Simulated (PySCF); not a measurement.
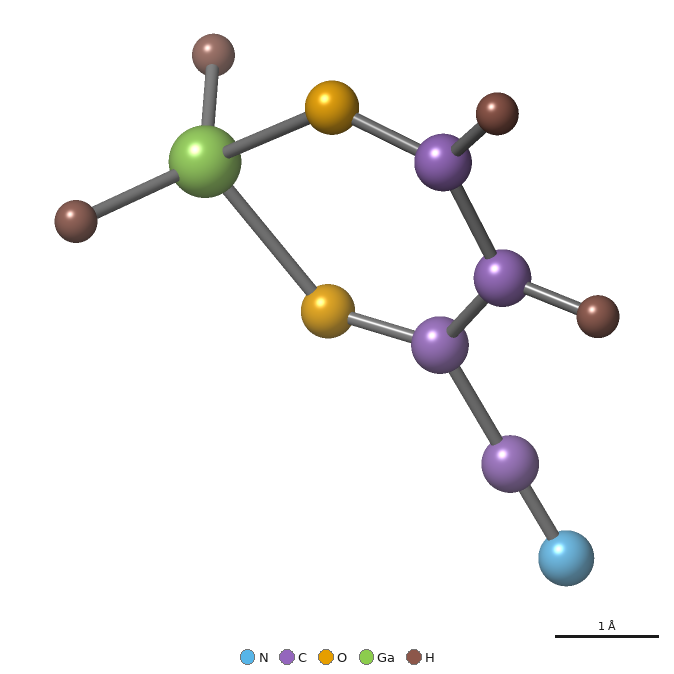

The geometry was computed by an optimisation with GFN2-xTB. No frequency run is at hand to confirm it as a minimum.

Give the formula.

C₄H₄GaNO₂, 12 atoms: 4 carbon, 4 hydrogen, 1 gallium, 1 nitrogen and 2 oxygen.

Name some functional groups or characteristic bonds that it holds.

Among them: nitrile, alkene.

Count the bonded pairs by element.

3 C–C, 2 C–O, 2 Ga–O, 2 C–H, 2 Ga–H, 1 C–N.

What is its SMILES?

N#CC1=CC=[O+][GaH2-][O]1

The parts below concern this one geometry. Atoms keep their numbers from picture to picture.

Geometry

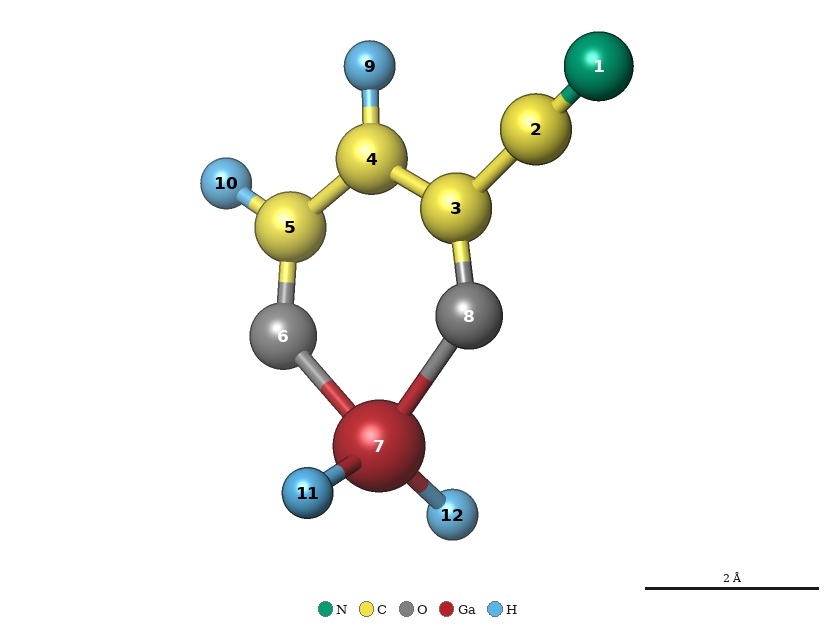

Numbered structure. No frequency run is at hand to confirm it as a minimum.

Describe the coordination of atom 4.

C4 has 3 neighbours (C3 at 1.39, C5 at 1.39, H9 at 1.08 Å); the arrangement is trigonal planar.

How are the neighbours of atom 6 arranged?

O6 has 2 neighbours (C5 at 1.26, Ga7 at 1.96 Å); the arrangement is bent.

How are the neighbours of atom 5 arranged?

C5 has 3 neighbours (C4 at 1.39, O6 at 1.26, H10 at 1.10 Å); the arrangement is trigonal planar.

How are the neighbours of atom 8 arranged?

O8 has 2 neighbours (C3 at 1.27, Ga7 at 1.94 Å); the arrangement is bent.

What is the dihedral angle C5–O6–Ga7–O8?

1° in size, that is syn (eclipsed).

Dipole moment

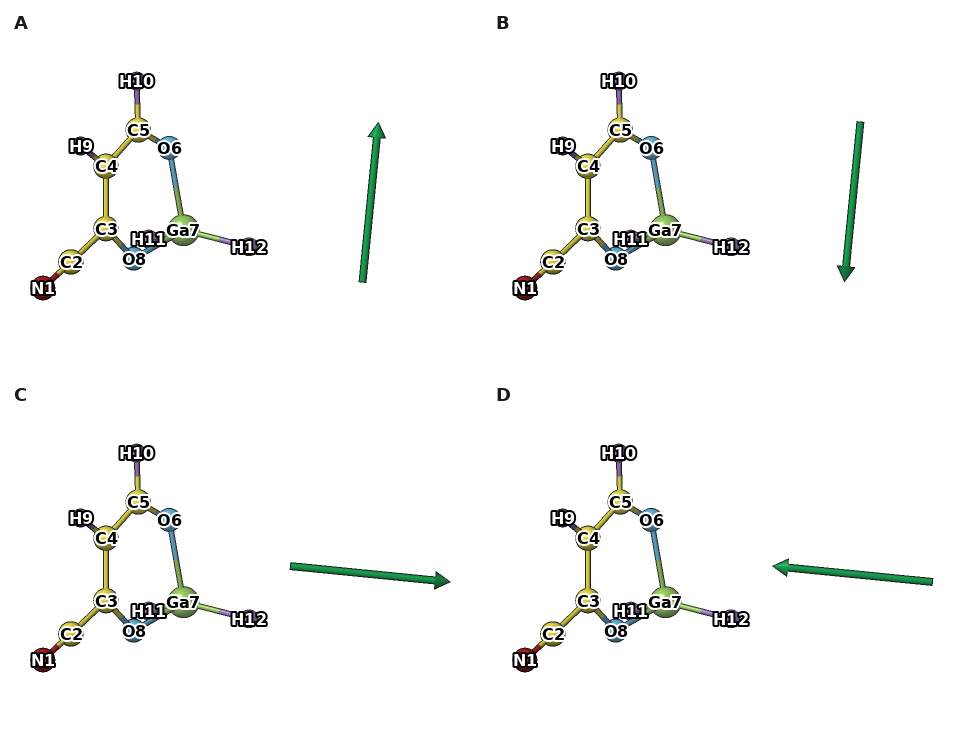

The same molecule four times, each with an arrow. No frequency run is at hand to confirm it as a minimum. Level of theory: B3LYP/pcJ-1 (pcSseg-1 on Ga), gas phase (PySCF 2.14.0).

Which arrow points along the dipole moment, from the negative to the positive end?

A. The dipole moment is 3.34 D; it points from the side of N1 to the side of H10 (the outermost atoms at the two ends).

Spin–spin coupling

No frequency run is at hand to confirm it as a minimum. Properties computed with B3LYP/pcJ-1 (pcSseg-1 on Ga) indirect spin-spin coupling, non-relativistic, gas phase (PySCF 2.14.0). Isotopes: 13C, 1H, 15N, 17O.

Give the spin–spin coupling constants of these pairs, with the number of bonds between them: N1/C2, N1/C3, N1/O8, N1/C4.

```json
{"pair": "N1, C2", "bonds apart": "1", "J (Hz)": "−20.6"}
{"pair": "N1, C3", "bonds apart": "2", "J (Hz)": "1.9"}
{"pair": "N1, O8", "bonds apart": "3", "J (Hz)": "1.0"}
{"pair": "N1, C4", "bonds apart": "3", "J (Hz)": "−1.0"}
```

Quadrupole coupling

No frequency run is at hand to confirm it as a minimum. Electric field gradients from the ground-state density, B3LYP/pcJ-1 (pcSseg-1 on Ga) (PySCF 2.14.0), non-relativistic apart from any core potentials.

Give the largest field-gradient component, the quadrupole coupling constant and the asymmetry for 14N at N1 (Q = 20.44 mb), 17O at O6 (Q = −25.6 mb), 69Ga at Ga7 (Q = 171 mb), 17O at O8 (Q = −25.6 mb), 2H at H9 (Q = 2.86 mb), 2H at H10 (Q = 2.86 mb), 2H at H11 (Q = 2.86 mb), 2H at H12 (Q = 2.86 mb).

```json
{"atom": "N1", "V_zz (a.u.)": "−1.057", "e²qQ/h (MHz)": "−5.08", "η": "0.14"}
{"atom": "O6", "V_zz (a.u.)": "−1.409", "e²qQ/h (MHz)": "8.48", "η": "0.61"}
{"atom": "Ga7", "V_zz (a.u.)": "−2.676", "e²qQ/h (MHz)": "−107.5", "η": "0.76"}
{"atom": "O8", "V_zz (a.u.)": "−1.353", "e²qQ/h (MHz)": "8.14", "η": "0.93"}
{"atom": "H9", "V_zz (a.u.)": "0.317", "e²qQ/h (MHz)": "0.213", "η": "0.15"}
{"atom": "H10", "V_zz (a.u.)": "0.271", "e²qQ/h (MHz)": "0.182", "η": "0.05"}
{"atom": "H11", "V_zz (a.u.)": "0.126", "e²qQ/h (MHz)": "0.085", "η": "0.02"}
{"atom": "H12", "V_zz (a.u.)": "0.126", "e²qQ/h (MHz)": "0.085", "η": "0.03"}
```

The geometry is semi-empirical. Around Ga such bond lengths and angles can be off by a tenth of an ångström or more and by several degrees, and values that hang on the shape move with them.

Time and hardware: the PySCF run behind this (12 atoms in its input) took 68 s (wall time) on one thread of Arm Neoverse V2, with a peak memory of 1.1 GiB. The host was shared, so the time is rough.
